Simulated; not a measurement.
# YbBi2PO4 (element-swapped structure): how the settings move a single-point run

Question: which choices in the input matter for YbBi2PO4 (element-swapped structure)?

Computed with an electronic-structure code (reference: DFT r2SCAN, plane waves, PAW, scalar-relativistic, no spin polarisation, unless a step's input says otherwise).

## (1) Starting point

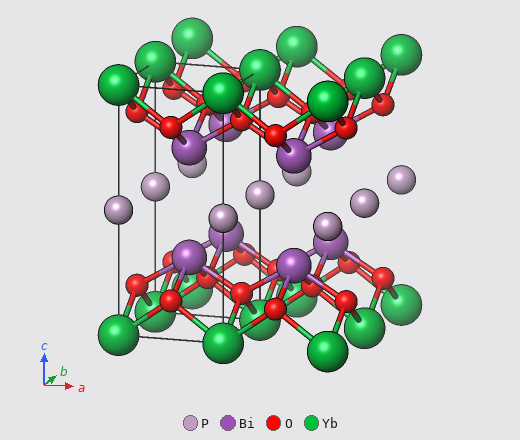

The starting structure, seen slightly off an axis (phosphorus pink, bismuth purple, oxygen red, ytterbium green). 2×2×1 cells are drawn. Atoms on the faces are drawn again on the opposite ones.

Structure file:

```cif
data_structure
_symmetry_space_group_name_H-M 'P 1'
_symmetry_Int_Tables_number 1
_cell_length_a 3.7608
_cell_length_b 3.7608
_cell_length_c 8.7027
_cell_angle_alpha 90.000
_cell_angle_beta 90.000
_cell_angle_gamma 90.000
_cell_volume 123.09
loop_
_atom_site_label
_atom_site_type_symbol
_atom_site_fract_x
_atom_site_fract_y
_atom_site_fract_z
_atom_site_occupancy
P1 P 0.00000 0.00000 0.50000 1
Bi1 Bi 0.50000 0.50000 0.71940 1
Bi2 Bi 0.50000 0.50000 0.28060 1
O1 O 0.50000 0.00000 0.84700 1
O2 O 0.00000 0.50000 0.84700 1
O3 O 0.50000 0.00000 0.15300 1
O4 O 0.00000 0.50000 0.15300 1
Yb1 Yb 0.00000 0.00000 0.00000 1
```

## (2) Baseline

Input file input.yaml:

```yaml
crystal:
  lattice:
    - [3.760843, 0.0, 0.0]
    - [0.0, 3.760843, 0.0]
    - [0.0, 0.0, 8.70268]
  atoms:
    - { symbol: P, position: [0.0, 0.0, 0.5] }
    - { symbol: Bi, position: [0.5, 0.5, 0.7194] }
    - { symbol: Bi, position: [0.5, 0.5, 0.2806] }
    - { symbol: O, position: [0.5, 0.0, 0.847] }
    - { symbol: O, position: [0.0, 0.5, 0.847] }
    - { symbol: O, position: [0.5, 0.0, 0.153] }
    - { symbol: O, position: [0.0, 0.5, 0.153] }
    - { symbol: Yb, position: [0.0, 0.0, 0.0] }
  symmetry: { tolerance: 0.0003 }
kpoints:
  mp_grid: { grid: [5, 5, 2], shift: [0, 0, 0] }
magnetization:
  spin_polarized: false
scf:
  occupations: { method: fermi_dirac, width: 0.1491 }
hamiltonian:
  pseudopotentials: { kind: paw }
  xc: r2scan
basis:
  ecutwfc: 500
output:
  forces: true
  stress: true
  eigenvalues: true
  write_density: true
  write_potential: true
  elf: true
  volumetric_format: npy
```

The run is started by

```
$ dft run input.yaml --threads 1 --pin off --max-ram 2560MiB --backend cpu --events-out ev --progress --plain --runs-dir out
```

Log, shortened:

```text
Warning: RAYON_NUM_THREADS=1 ignored (pool sized by the plan → 1); use --threads N
band count auto-derived: 51, from the close of a first SCF at 50 (N_el = 83.0; filled up to band 42; 50 by the electrons, moments and atoms)
[...]
Pseudopotentials: kind: paw
Pseudopotential: P, paw, valence charge 5, recommended cutoff 500 eV (meta_gga), P.paw
Pseudopotential: Bi, paw, valence charge 15, recommended cutoff 500 eV (meta_gga), Bi.paw
Pseudopotential: O, paw, valence charge 6, recommended cutoff 500 eV (meta_gga), O.paw
Pseudopotential: Yb, paw, valence charge 24, recommended cutoff 500 eV (meta_gga), Yb.paw
Functional definition: r2SCAN
[...]
Crystal: 8 atoms, lattice volume = 123.090 Å³
Basis set: ecut = 500 eV, 3119 PW (Γ), exchange–correlation on 120×120×256 points (64 copies of the dense FFT grid, shifted against one another)
Bands: 50, of which v1, the nominal top of the filled ones, is band 42 counted from 1 (41 counted from 0)
Symmetry: 16 space group operations
Space group: P4/mmm (ITA 123), of the structure as read, at distance tolerance 1.5e-3 Å
k-points: 12 of 50
[...]
SCF iter   1: F=—  HF=-41662.697232 eV  |F-HF|=—  |Δ(HF+E_count)|=         —  Δρ=5.35e-2  dr2=5.69e0  dr2_τ=3.57e-1  ethr=1.77e-3  ⟨swp⟩=7.4  Hψ=2522  notcnv=0  defer=2
[...]
SCF 1, on 50 bands, converged in 16 iterations: F = -41662.741223 eV; the run's SCF on all bands comes behind
The result of the SCF on 50 bands, without a stress, told ahead of the SCF on all bands, whose result is the run's:
SCF converged after 16 iterations
Free energy (F): -41662.741223 eV
[...]
E sigma→0 (E₀):  -41662.458598 eV
Entropy (-TS):   -0.565251 eV (-70.656 meV/atom)
Fermi energy:    11.271191 eV
[...]
--- Forces (eV/Å), atoms counted from 1 ---
  atom   1  P      0.00000000     0.00000000     0.00000000
  atom   2  Bi     0.00000000     0.00000000    -1.00030460
  atom   3  Bi     0.00000000     0.00000000     1.00030460
  atom   4  O      0.00000000     0.00000000     0.20851213
  atom   5  O      0.00000000     0.00000000     0.20851213
  atom   6  O      0.00000000     0.00000000    -0.20851213
  atom   7  O      0.00000000     0.00000000    -0.20851213
  atom   8  Yb     0.00000000    -0.00000000     0.00000000
[...]
--- Band table (eV; the first three rows and the last of 12) ---
[...]
SCF iter   3: F=-41662.741223 eV  HF=-41662.741223 eV  |F-HF|=3.59e-8  |Δ(HF+E_count)|=   6.88e-9  Δρ=3.96e-6  dr2=2.95e-8  dr2_τ=4.74e-11  ethr=5.91e-11  ⟨swp⟩=6.9  Hψ=3856  notcnv=0
[...]
SCF converged after 19 iterations (16 of them on 50 bands)
Free energy (F): -41662.741223 eV
[...]
E sigma→0 (E₀):  -41662.458583 eV
Entropy (-TS):   -0.565281 eV (-70.660 meV/atom)
Fermi energy:    11.271219 eV
[...]
--- Forces (eV/Å), atoms counted from 1 ---
[...]
--- Stress (GPa, compression-positive) ---
        4.507895       0.000000       0.000000
        0.000000       4.507895       0.000000
        0.000000       0.000000       9.358333
  P = ⅓ Tr σ = 6.1247 GPa (61.247 kbar)
--- Band table (eV; the first three rows and the last of 12) ---
[...]
```

It took 22 s on 1 thread of Intel Xeon 6975P-C (Granite Rapids), shared host; peak memory 0.79 GiB.

## (3) Changed: mixing.algorithm msr1, mixing.beta 0.7, mixing.ndim 16, n_extra_bands 8

input.yaml: that of step 2 with these lines changed.

```diff
@@ -21,2 +21,4 @@
   occupations: { method: fermi_dirac, width: 0.1491 }
+  mixing: { algorithm: msr1, beta: 0.7, ndim: 16 }
+  n_extra_bands: 8
 hamiltonian:
@@ -30,5 +32 @@
   eigenvalues: true
-  write_density: true
-  write_potential: true
-  elf: true
-  volumetric_format: npy
```

The run is started by

```
$ dft run input.yaml --threads 1 --pin off --max-ram 2560MiB --backend cpu --events-out ev --progress --plain --runs-dir out
```

Log, shortened:

```text
Warning: RAYON_NUM_THREADS=1 ignored (pool sized by the plan → 1); use --threads N
scf.n_extra_bands = 8 over 42 filled bands (N_el = 83.0): the run solves 50 bands
[...]
Pseudopotentials: kind: paw
Pseudopotential: P, paw, valence charge 5, recommended cutoff 500 eV (meta_gga), P.paw
Pseudopotential: Bi, paw, valence charge 15, recommended cutoff 500 eV (meta_gga), Bi.paw
Pseudopotential: O, paw, valence charge 6, recommended cutoff 500 eV (meta_gga), O.paw
Pseudopotential: Yb, paw, valence charge 24, recommended cutoff 500 eV (meta_gga), Yb.paw
Functional definition: r2SCAN
[...]
Crystal: 8 atoms, lattice volume = 123.090 Å³
Basis set: ecut = 500 eV, 3119 PW (Γ), exchange–correlation on 120×120×256 points (64 copies of the dense FFT grid, shifted against one another)
Bands: 50, of which v1, the nominal top of the filled ones, is band 42 counted from 1 (41 counted from 0)
[...]
SCF converged after 15 iterations
Free energy (F): -41662.741223 eV
[...]
E sigma→0 (E₀):  -41662.458599 eV
Entropy (-TS):   -0.565248 eV (-70.656 meV/atom)
Fermi energy:    11.271124 eV
[...]
--- Forces (eV/Å), atoms counted from 1 ---
  atom   1  P     -0.00000000     0.00000000     0.00000000
  atom   2  Bi     0.00000000     0.00000000    -1.00040121
  atom   3  Bi     0.00000000     0.00000000     1.00040121
  atom   4  O      0.00000000     0.00000000     0.20853487
  atom   5  O      0.00000000     0.00000000     0.20853487
  atom   6  O      0.00000000     0.00000000    -0.20853487
  atom   7  O      0.00000000     0.00000000    -0.20853487
  atom   8  Yb     0.00000000     0.00000000     0.00000000
[...]
--- Stress (GPa, compression-positive) ---
        4.508063       0.000000       0.000000
        0.000000       4.508063       0.000000
        0.000000       0.000000       9.358364
  P = ⅓ Tr σ = 6.1248 GPa (61.248 kbar)
--- Band table (eV; the first three rows and the last of 12) ---
[...]
```

Wall time 11 s (1 thread of Intel Xeon 6975P-C (Granite Rapids), shared host); peak memory 0.82 GiB.

With the changed mixing the energy agrees within 0.5 meV/atom.

## (4) Changing settings: pseudopotentials.source jth

input.yaml: that of step 2 with these lines changed.

```diff
@@ -22,3 +22,3 @@
 hamiltonian:
-  pseudopotentials: { kind: paw }
+  pseudopotentials: { kind: paw, source: jth }
   xc: r2scan
@@ -30,5 +30 @@
   eigenvalues: true
-  write_density: true
-  write_potential: true
-  elf: true
-  volumetric_format: npy
```

The run is started by

```
$ dft run input.yaml --threads 1 --pin off --max-ram 2560MiB --backend cpu --events-out ev --progress --plain --runs-dir out
```

Log, shortened:

```text
Warning: basis.ecutwfc = 500 eV is below the records' recommended 1800 eV, and the density's cutoff is lower with it unless basis.ecutrho_ratio is high enough to keep the records' density cutoff: compare with a run at a higher cutoff
Warning: <dir> the checks of this P dataset prove no rule for summing its radial tables, as where they were carried onto another mesh than they were made on, and Gregory's rule is taken, under which a leading mesh point left out moves its sums only by what lay on the interval it spanned. [...]
Warning: <dir> the checks of this Bi dataset prove no rule for summing its radial tables, as where they were carried onto another mesh than they were made on, and Gregory's rule is taken, under which a leading mesh point left out moves its sums only by what lay on the interval it spanned. [...]
Warning: <dir> the checks of this O dataset prove no rule for summing its radial tables, as where they were carried onto another mesh than they were made on, and Gregory's rule is taken, under which a leading mesh point left out moves its sums only by what lay on the interval it spanned. [...]
Warning: <dir> the checks of this Yb dataset prove no rule for summing its radial tables, as where they were carried onto another mesh than they were made on, and Gregory's rule is taken, under which a leading mesh point left out moves its sums only by what lay on the interval it spanned. [...]
Warning: RAYON_NUM_THREADS=1 ignored (pool sized by the plan → 1); use --threads N
[...]
Basis set: ecut = 500 eV, 3119 PW (Γ), exchange–correlation on 120×120×256 points (64 copies of the dense FFT grid, shifted against one another)
Bands: 51, of which v1, the nominal top of the filled ones, is band 42 counted from 1 (41 counted from 0)
Symmetry: 16 space group operations
Space group: P4/mmm (ITA 123), of the structure as read, at distance tolerance 1.5e-3 Å
k-points: 12 of 50
[...]
SCF iter   1: F=—  HF=-41499.647044 eV  |F-HF|=—  |Δ(HF+E_count)|=         —  Δρ=1.03e-1  dr2=1.13e1  dr2_τ=1.74e0  ethr=3.10e-3  ⟨swp⟩=11.7  Hψ=3776  notcnv=0
[...]
iteration 8: the lowest order of the open f orbitals that was found in this iteration's bands is taken; no other order was found there
[...]
SCF iter  22: F=-41495.526807 eV  HF=-41495.526807 eV  |F-HF|=2.19e-8  |Δ(HF+E_count)|=   2.54e-9  Δρ=1.88e-6  dr2=1.40e-8  dr2_τ=2.31e-11  ethr=1.00e-12  ⟨swp⟩=11.6  Hψ=2254  notcnv=0
[...]
SCF converged after 22 iterations
Free energy (F): -41495.526807 eV
[...]
E sigma→0 (E₀):  -41495.245142 eV
Entropy (-TS):   -0.563330 eV (-70.416 meV/atom)
Fermi energy:    11.806901 eV
[...]
--- Forces (eV/Å), atoms counted from 1 ---
  atom   1  P     -0.00000000     0.00000000     0.00000000
  atom   2  Bi     0.00000000     0.00000000    -1.14790377
  atom   3  Bi     0.00000000     0.00000000     1.14790377
  atom   4  O      0.00000000     0.00000000    -0.13307370
  atom   5  O      0.00000000     0.00000000    -0.13307370
  atom   6  O      0.00000000     0.00000000     0.13307370
  atom   7  O      0.00000000     0.00000000     0.13307370
  atom   8  Yb    -0.00000000     0.00000000     0.00000000
[...]
--- Stress (GPa, compression-positive) ---
        7.712313       0.000000       0.000000
        0.000000       7.712313       0.000000
        0.000000       0.000000      12.630584
  P = ⅓ Tr σ = 9.3517 GPa (93.517 kbar)
--- Band table (eV; the first three rows and the last of 12) ---
[...]
```

It took 18 s on 1 thread of Intel Xeon 6975P-C (Granite Rapids), shared host; peak memory 0.69 GiB.

After a change of potentials the difference of the totals has no physical meaning; the pressure goes from 6.1 to 9.4 GPa and the largest force goes from 1.00 to 1.15 eV/Å. The cutoff is far under what these potentials recommend, so these values carry a basis error that can be large.

(Continued in part 2 of 2.)
